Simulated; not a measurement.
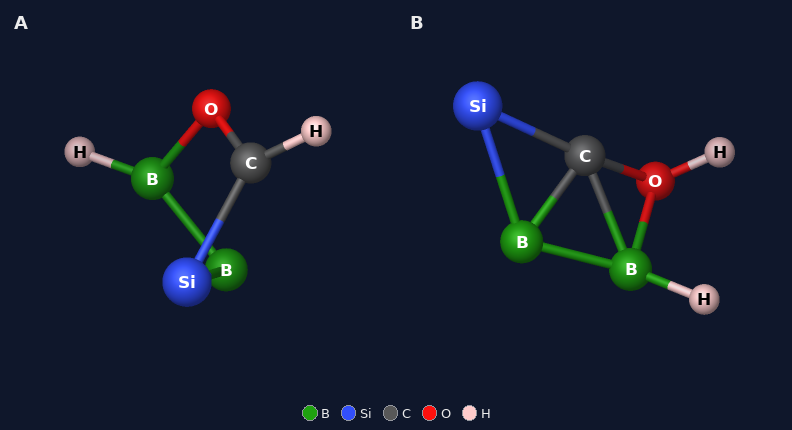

2 stationary structures of one formula. Geometries: PBE0-D4/def2-TZVP. Electronic energies: B3LYP-D4/def2-TZVPP, without zero-point energy. No frequency run is at hand to confirm each as a minimum. Each is one conformer, not always the lowest.

Which structure is the most stable?

A is lowest (C1); B lies 73.3 kJ/mol above it (C1).

Cost: of two timed runs behind this (B3LYP-D4/def2-TZVPP; inputs of 7 atoms), the shorter took 2.6 s of wall time and the longer 2.7 s, on 2 threads of AMD EPYC 7R32. The hosts were shared with other jobs. The program was a development build.
